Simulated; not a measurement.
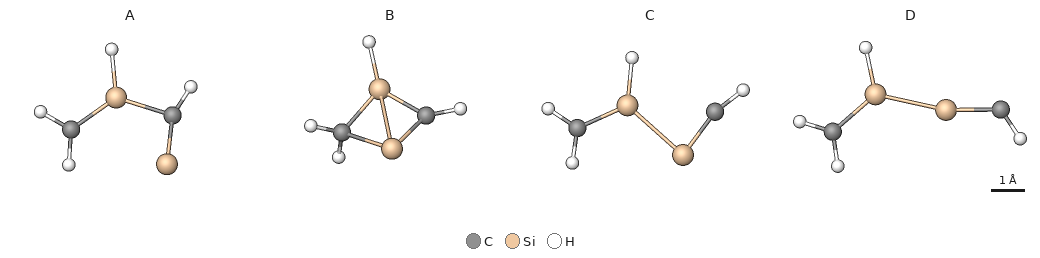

4 geometries from one relaxation of C2H4Si2, in shuffled order. The picture is a ball-and-stick view, seen face on.

Computed with an electronic-structure code, RKS PBE0-D4/def2-TZVP. Set-up: force threshold 0.005 eV/Å; at most 200 steps.

Order the frames from highest to lowest energy.

Answer. D, C, A, B. They are steps 0, 11, 18, 33, at +355.7 kJ/mol, +267.3 kJ/mol, +130.7 kJ/mol relative to the last. The energy falls by 355.7 kJ/mol in 33 geometry steps. Largest force component: 2.6 eV/Å at the start, 0.0034 eV/Å at the end. The largest move after the best rigid fit is that of a Si atom, 1.86 Å. By element the largest moves are Si 1.86 Å, C 1.73 Å, H 1.59 Å. Some distances before and after: C–Si 3.935 → 1.739 Å, C–Si 3.592 → 2.000 Å, Si–Si 2.251 → 2.469 Å, C–Si 1.707 → 1.817 Å. New bonds form: C–Si (3.93 → 1.74 Å). Bond angles that change, for instance: C–Si–Si 167.3° → 44.7°, Si–Si–C 126.7° → 53.0°, Si–Si–H 114.5° → 141.1°.

Timing: the PBE0-D4/def2-TZVP relaxation behind this (8 atoms in its input) took 2 min on 2 threads of Arm Neoverse V2. The command was `dft run in.yaml --threads 2 --pin off --events-out ev --progress --plain --max-ram 4352MiB`. The host was shared with other jobs. The program was a development build.
